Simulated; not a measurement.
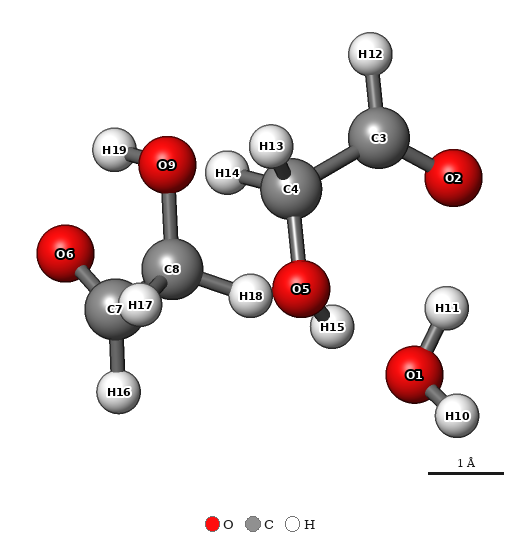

Figure 1. The input geometry (ball-and-stick view, seen at a tilt; atoms are numbered from 1 in the order of the input). Bond lengths as drawn: C–C 1.50 to 1.51 Å, C–H 1.11 to 1.13 Å, C–O 1.22 to 1.40 Å and H–O 0.98 to 1.01 Å.

Geometry relaxation, with input and output: C₄H₁₀O₅ (part 1 of 3)

System: C₄H₁₀O₅.
Method: RKS PBE0-D4/def2-TZVP.

Figures and captions count atoms from 1; the log counts them from 0 in places.

## The program's output
```
The last accepted step is kept in [file] (removed where the run ends without a failure and the disk answers)
Engine: dft, aarch64-unknown-linux-gnu
Functional definition: PBE0
  parameter a = 0.25
  parameter kappa = 0.804
  parameter beta = 0.06672455060314922
  exchange = (1 - a)*pbe_x(kappa = kappa, mu = beta*pi^2/3) + a*exact_x
  correlation = pbe_c(beta = beta)
1915 factors; their error is unknown
mean field evaluation 1: about -14522.2820 eV, gradient 8.8e1 eV
mean field evaluation 2: about -14509.2439 eV, gradient 1.2e2 eV
mean field evaluation 4: about -14535.1613 eV, gradient 7.3e0 eV
mean field evaluation 8: about -14535.2541 eV, gradient 1.9e-1 eV
mean field evaluation 16: about -14535.2575 eV, gradient 1.1e-2 eV
mean field -14535.25749213 eV, -534.1608604844 hartree, gradient 1.4e-5 eV, S^2 0.000000; 0 other end points of the search recorded, 0 dependent functions left out
the calculation of the forces begins
reference -14535.25753037 eV, -534.1608618897 hartree; 37, 37 occupied and 302, 302 virtual orbitals, 1915 factors
relax step   1: F+E_penalty+E_count = -14535.56809812 eV  Δ(F+E_penalty+E_count) = +0.000e0 eV  max|allowed force component| = 1.337e0 eV/Å  Δτ_max = 0.0000 Å  (35 SCF iters, accepted)
these checks for a lower state are left out or cut short: starts, cluster_reference, orbital_swaps, neighbouring_geometries, increment
1915 factors; their error is unknown
mean field -14535.37627097 eV, -534.1652255263 hartree, gradient 1.5e-5 eV, S^2 0.000000; 0 other end points of the search recorded, 0 dependent functions left out
[... from here on the field's lines of each further geometry are left out, up to the last ...]
relax step   2: F+E_penalty+E_count = -14535.67725353 eV  Δ(F+E_penalty+E_count) = -1.092e-1 eV  max|allowed force component| = 5.650e-1 eV/Å  Δτ_max = 0.1674 Å  (35 SCF iters, accepted)
relax step   3: F+E_penalty+E_count = -14535.70188088 eV  Δ(F+E_penalty+E_count) = -2.463e-2 eV  max|allowed force component| = 2.704e-1 eV/Å  Δτ_max = 0.0772 Å  (34 SCF iters, accepted)
relax step   4: F+E_penalty+E_count = -14535.68861595 eV  Δ(F+E_penalty+E_count) = +1.326e-2 eV  max|allowed force component| = 5.471e-1 eV/Å  Δτ_max = 0.1366 Å  (34 SCF iters, rejected (line search))
relax step   5: F+E_penalty+E_count = -14535.70933811 eV  Δ(F+E_penalty+E_count) = -7.457e-3 eV  max|allowed force component| = 8.082e-2 eV/Å  Δτ_max = 0.0661 Å  (34 SCF iters, accepted)
relax step   6: F+E_penalty+E_count = -14535.71063234 eV  Δ(F+E_penalty+E_count) = -1.294e-3 eV  max|allowed force component| = 5.186e-2 eV/Å  Δτ_max = 0.0389 Å  (34 SCF iters, accepted)
relax step   7: F+E_penalty+E_count = -14535.71111282 eV  Δ(F+E_penalty+E_count) = -4.805e-4 eV  max|allowed force component| = 1.462e-1 eV/Å  Δτ_max = 0.0740 Å  (34 SCF iters, accepted)
relax step   8: F+E_penalty+E_count = -14535.71168173 eV  Δ(F+E_penalty+E_count) = -5.689e-4 eV  max|allowed force component| = 3.526e-2 eV/Å  Δτ_max = 0.0183 Å  (34 SCF iters, accepted)
relax step   9: F+E_penalty+E_count = -14535.71186906 eV  Δ(F+E_penalty+E_count) = -1.873e-4 eV  max|allowed force component| = 3.841e-2 eV/Å  Δτ_max = 0.0102 Å  (34 SCF iters, accepted)
relax step  10: F+E_penalty+E_count = -14535.71219229 eV  Δ(F+E_penalty+E_count) = -3.232e-4 eV  max|allowed force component| = 2.247e-2 eV/Å  Δτ_max = 0.0164 Å  (34 SCF iters, accepted)
relax step  11: F+E_penalty+E_count = -14535.71263228 eV  Δ(F+E_penalty+E_count) = -4.400e-4 eV  max|allowed force component| = 5.496e-2 eV/Å  Δτ_max = 0.0573 Å  (35 SCF iters, accepted)
relax step  12: F+E_penalty+E_count = -14535.71289960 eV  Δ(F+E_penalty+E_count) = -2.673e-4 eV  max|allowed force component| = 2.452e-2 eV/Å  Δτ_max = 0.0155 Å  (34 SCF iters, accepted)
relax step  13: F+E_penalty+E_count = -14535.71327408 eV  Δ(F+E_penalty+E_count) = -3.745e-4 eV  max|allowed force component| = 4.174e-2 eV/Å  Δτ_max = 0.0468 Å  (34 SCF iters, accepted)
relax step  14: F+E_penalty+E_count = -14535.71341530 eV  Δ(F+E_penalty+E_count) = -1.412e-4 eV  max|allowed force component| = 4.449e-2 eV/Å  Δτ_max = 0.0273 Å  (34 SCF iters, accepted)
relax step  15: F+E_penalty+E_count = -14535.71353331 eV  Δ(F+E_penalty+E_count) = -1.180e-4 eV  max|allowed force component| = 4.611e-2 eV/Å  Δτ_max = 0.0351 Å  (34 SCF iters, accepted)
relax step  16: F+E_penalty+E_count = -14535.71359077 eV  Δ(F+E_penalty+E_count) = -5.747e-5 eV  max|allowed force component| = 3.937e-2 eV/Å  Δτ_max = 0.0318 Å  (34 SCF iters, accepted)
relax step  17: F+E_penalty+E_count = -14535.71366797 eV  Δ(F+E_penalty+E_count) = -7.719e-5 eV  max|allowed force component| = 2.469e-2 eV/Å  Δτ_max = 0.0035 Å  (35 SCF iters, accepted)
relax step  18: F+E_penalty+E_count = -14535.71365985 eV  Δ(F+E_penalty+E_count) = +8.120e-6 eV  max|allowed force component| = 1.481e-2 eV/Å  Δτ_max = 0.0071 Å  (36 SCF iters, rejected (line search))
relax step  19: F+E_penalty+E_count = -14535.71369464 eV  Δ(F+E_penalty+E_count) = -2.667e-5 eV  max|allowed force component| = 1.153e-2 eV/Å  Δτ_max = 0.0034 Å  (35 SCF iters, accepted)
relax step  20: F+E_penalty+E_count = -14535.71371267 eV  Δ(F+E_penalty+E_count) = -1.803e-5 eV  max|allowed force component| = 8.608e-3 eV/Å  Δτ_max = 0.0102 Å  (34 SCF iters, accepted)
relax step  21: F+E_penalty+E_count = -14535.71372029 eV  Δ(F+E_penalty+E_count) = -7.623e-6 eV  max|allowed force component| = 3.477e-3 eV/Å  Δτ_max = 0.0050 Å  (35 SCF iters, accepted)
relax step  22: F+E_penalty+E_count = -14535.71372576 eV  Δ(F+E_penalty+E_count) = -5.467e-6 eV  max|allowed force component| = 2.043e-3 eV/Å  Δτ_max = 0.0071 Å  (35 SCF iters, accepted)
the calculation of the forces begins
reference -14535.40925680 eV, -534.1664377332 hartree; 37, 37 occupied and 302, 302 virtual orbitals, 1915 factors
relax step  23: F+E_penalty+E_count = -14535.71372783 eV  Δ(F+E_penalty+E_count) = -2.072e-6 eV  max|allowed force component| = 3.076e-3 eV/Å  Δτ_max = 0.0045 Å  (35 SCF iters, accepted)
1915 factors; their error is unknown
mean field evaluation 192: about -14535.4052 eV, gradient 5.0e-2 eV
```

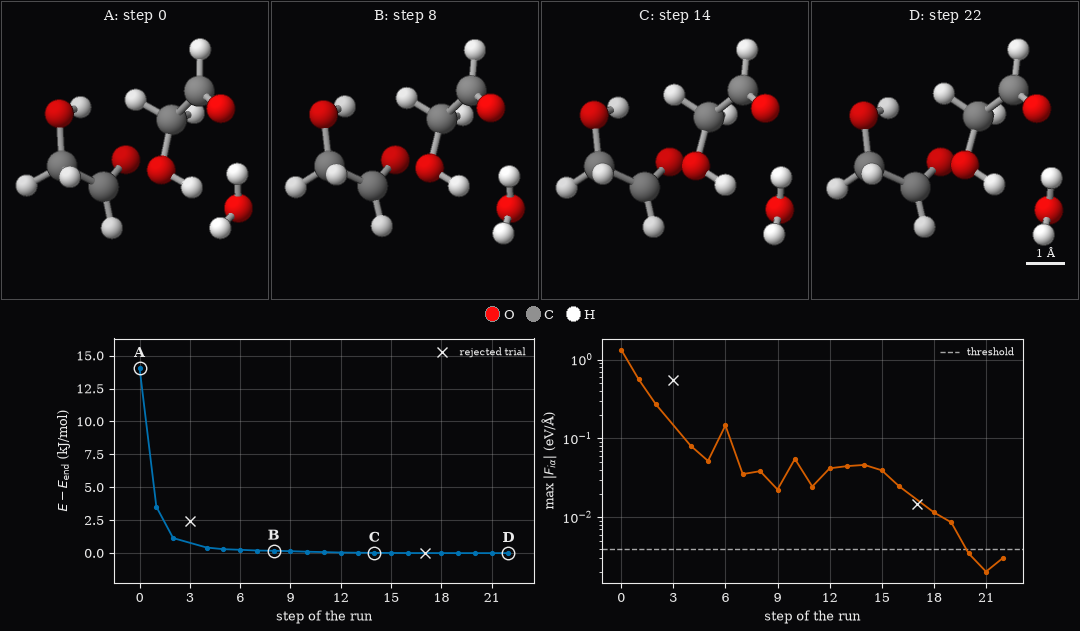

Figure 2. Frames of the relaxation (ball-and-stick view, seen at a tilt) above the curves, on which the letters mark them (the first geometry is step 0 here and step 1 in the log).

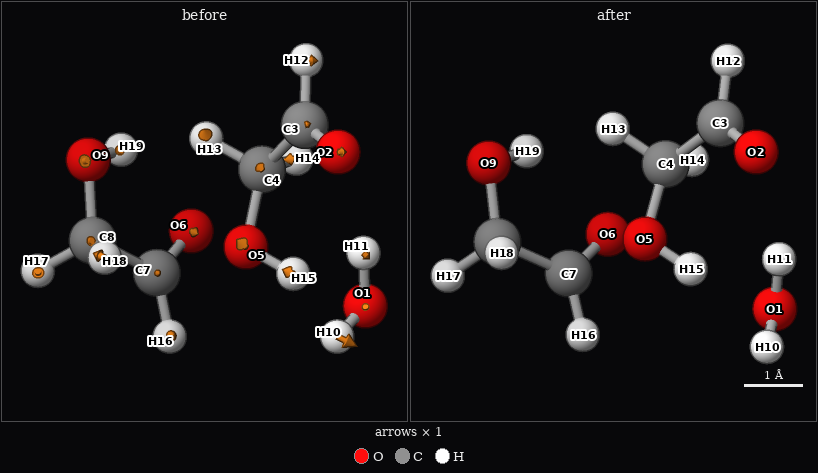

Figure 3. Before (left) and after (right) the relaxation, at one scale (ball-and-stick view, seen at a tilt). The orange arrows give the displacements, at true length. The atom that moves furthest after the best rigid fit is H10 (0.40 Å). Largest moves by element: H 0.40 Å, O 0.32 Å, C 0.19 Å. Among the contacts that change: O5–H15 1.005 → 0.979 Å, O1–H11 0.994 → 0.972 Å, C3–H12 1.131 → 1.110 Å, C4–H13 1.117 → 1.098 Å. Among the angles that change: H10–O1–H11 102.8° → 106.4°, C8–O9–H19 103.0° → 105.3°. The energy falls by 14.1 kJ/mol in 22 geometry steps. The largest force component goes from 1.3 to 0.0031 eV/Å. The line search rejected the trial steps at points 3, 17 (counted from 0) and went back. (Atoms are counted from 1 in the order of the input.)

```
mean field -14535.40921798 eV, -534.1664363067 hartree, gradient 2.3e-5 eV, S^2 0.000000; 1 other end points of the search recorded, 0 dependent functions left out
the calculation of the forces begins
reference -14535.40925680 eV, -534.1664377332 hartree; 37, 37 occupied and 302, 302 virtual orbitals, 1915 factors
Total energy: -14535.71376665 eV, -534.1776282636 hartree
Atom 0 at    -2.683262    -1.881603     1.092583 Å, force     0.000753     0.000240     0.000975 eV/Å
Atom 1 at    -2.616626     0.783704     1.828439 Å, force     0.000601     0.000825    -0.000056 eV/Å
Atom 2 at    -1.503422     1.224402     1.686667 Å, force    -0.000419    -0.001131     0.000458 eV/Å
Atom 3 at    -0.455930     0.696287     0.760638 Å, force     0.000831     0.000543     0.000098 eV/Å
Atom 4 at    -0.855804    -0.254807    -0.164185 Å, force     0.000144    -0.000462    -0.000155 eV/Å
Atom 5 at     2.383599    -0.763431     0.015852 Å, force     0.000922    -0.000501    -0.001285 eV/Å
Atom 6 at     1.801651    -0.946068    -1.023568 Å, force    -0.003076     0.001397     0.002113 eV/Å
Atom 7 at     1.641154     0.150517    -2.029594 Å, force     0.000856     0.000544    -0.000309 eV/Å
Atom 8 at     2.124027     1.363543    -1.543266 Å, force    -0.000373    -0.001376     0.000096 eV/Å
Atom 9 at    -3.383255    -2.249523     0.549175 Å, force    -0.000694     0.000033    -0.000842 eV/Å
Atom 10 at    -3.007376    -1.023090     1.412321 Å, force     0.000310     0.000180    -0.000364 eV/Å
Atom 11 at    -1.163905     2.087490     2.297148 Å, force    -0.000364    -0.000378     0.000033 eV/Å
Atom 12 at    -0.035200     1.554304     0.220153 Å, force    -0.000103    -0.000370     0.000122 eV/Å
Atom 13 at     0.365245     0.346458     1.416185 Å, force    -0.000284     0.000764    -0.000296 eV/Å
Atom 14 at    -1.410605    -0.938915     0.262928 Å, force    -0.000685    -0.000214    -0.000055 eV/Å
Atom 15 at     1.384866    -1.933545    -1.291510 Å, force     0.001374    -0.000358    -0.000575 eV/Å
Atom 16 at     2.170848    -0.165069    -2.944523 Å, force     0.000233    -0.000198     0.000181 eV/Å
Atom 17 at     0.577335     0.224517    -2.283585 Å, force     0.000253     0.000086     0.000435 eV/Å
Atom 18 at     2.600101     1.141687    -0.728489 Å, force    -0.000280     0.000375    -0.000572 eV/Å
Dipole moment:    -0.224857    -0.089823    -0.183908 e Å
```

## Trajectory as extended XYZ (Å, eV, eV/Å), 23 frames, from step=1 to step=23
```
19
Properties=species:S:1:pos:R:3:forces:R:3 step=1 energy=-14535.56810
O    -2.7611   -1.8099    1.0851   -0.6959   0.6393  -0.5193
O    -2.6381    0.8562    1.6730    1.3375   0.4605  -0.1270
C    -1.4795    1.2388    1.5730   -0.8099  -0.0776   0.1866
C    -0.3666    0.5460    0.8364    0.3838   0.3024   0.1564
O    -0.7065   -0.4992   -0.0160   -0.4092  -0.2122   0.6604
O     2.5445   -0.6918   -0.0499   -0.7547  -0.3531  -1.1285
C     1.8819   -0.9347   -1.0474    0.5214   0.0812   0.6690
C     1.4846    0.1803   -1.9871   -0.2078  -0.3058  -0.2819
O     1.8398    1.4253   -1.4496    0.4292  -0.5998   0.3621
H    -3.3127   -1.9468    0.2917    0.3823  -0.0696   0.6021
H    -2.9834   -0.8783    1.3502    0.1870  -0.6476  -0.0677
H    -1.1533    2.1877    2.0946   -0.2079  -0.5573  -0.2849
H     0.1859    1.3206    0.2512   -0.3997  -0.3721   0.2740
H     0.3686    0.2632    1.6464   -0.4218   0.0308  -0.4372
H    -1.3537   -1.1202    0.4380    0.5390   0.4870  -0.3655
H     1.5787   -1.9817   -1.3238    0.1772   0.6109   0.1931
H     1.9805   -0.0271   -2.9735   -0.2075   0.1805   0.5422
H     0.3869    0.1063   -2.1590    0.5699   0.1060   0.1059
H     2.4371    1.1822   -0.7000   -0.4132   0.2965  -0.5397
19
Properties=species:S:1:pos:R:3:forces:R:3 step=2 energy=-14535.67725
O    -2.8224   -1.8079    1.1255   -0.5650   0.2480  -0.3311
O    -2.6792    0.8544    1.7017    0.3091   0.1218  -0.0299
C    -1.5324    1.2319    1.6146   -0.1882   0.0553   0.0780
C    -0.4229    0.5515    0.8785    0.2104   0.0523   0.0138
O    -0.7623   -0.4879    0.0272   -0.1752  -0.1433   0.2566
O     2.6217   -0.6946   -0.1213   -0.1730  -0.1171  -0.2196
C     1.9546   -0.9250   -1.1018    0.0682   0.0375   0.1204
C     1.5792    0.1810   -2.0475   -0.0689  -0.0641  -0.0536
O     1.9698    1.4212   -1.5356    0.1534  -0.2905   0.1502
H    -3.4326   -2.0004    0.3955    0.3337  -0.0397   0.3746
H    -3.0544   -0.8880    1.3847    0.1160  -0.3144  -0.0075
H    -1.2130    2.1616    2.1418   -0.0476  -0.1517  -0.0746
H     0.1071    1.3262    0.2973   -0.1084  -0.1158   0.0920
H     0.3035    0.2576    1.6730   -0.1384   0.0313  -0.1643
H    -1.4043   -1.1027    0.4697    0.2838   0.2545  -0.2429
H     1.6141   -1.9516   -1.3526    0.0696   0.1811   0.0369
H     2.0625   -0.0410   -3.0210   -0.0857   0.0525   0.1637
H     0.4907    0.1414   -2.2093    0.1602   0.0227   0.0315
H     2.5539    1.1892   -0.7870   -0.1540   0.1794  -0.1943
19
Properties=species:S:1:pos:R:3:forces:R:3 step=3 energy=-14535.70188
O    -2.8168   -1.8132    1.1126   -0.2704   0.0277  -0.1976
O    -2.6408    0.8633    1.6691   -0.1607  -0.0312  -0.0186
C    -1.4975    1.2347    1.5937    0.0929   0.0108   0.0328
C    -0.3909    0.5614    0.8520    0.0050   0.0257   0.0373
O    -0.7340   -0.4657   -0.0090   -0.0988  -0.0965   0.0189
O     2.5920   -0.7020   -0.0961    0.1111   0.0147   0.2360
C     1.9222   -0.9231   -1.0695   -0.0236   0.0258  -0.2081
C     1.5472    0.1797   -2.0110   -0.0175   0.0187  -0.0013
O     1.9509    1.4190   -1.5152   -0.0215  -0.0351  -0.0243
H    -3.4513   -2.0661    0.4315    0.1693  -0.0393   0.1605
H    -3.0630   -0.8999    1.3505    0.0514  -0.0515   0.0444
H    -1.1766    2.1441    2.1390    0.0382   0.0635   0.0242
H     0.1320    1.3387    0.2823    0.0328   0.0284  -0.0352
H     0.3282    0.2526    1.6349    0.0377  -0.0077   0.0114
H    -1.3790   -1.0744    0.4151    0.0825   0.0656  -0.0641
H     1.5948   -1.9430   -1.3303   -0.0574  -0.0529  -0.0125
H     2.0173   -0.0447   -2.9815    0.0195  -0.0237  -0.0474
H     0.4636    0.1509   -2.1627   -0.0383   0.0006  -0.0029
H     2.5352    1.2045   -0.7719    0.0478   0.0565   0.0464
```

Timing: the PBE0-D4/def2-TZVP relaxation behind this (19 atoms in its input) took 6.5 min of wall time on 4 threads of Arm Neoverse N1, with a peak memory of 1.4 GiB. Launch command: `dft run input.yaml --threads 4 --pin off --max-ram 10240MiB --backend cpu --events-out ev --progress --plain --runs-dir out`. The host was shared, and the program was a development build.
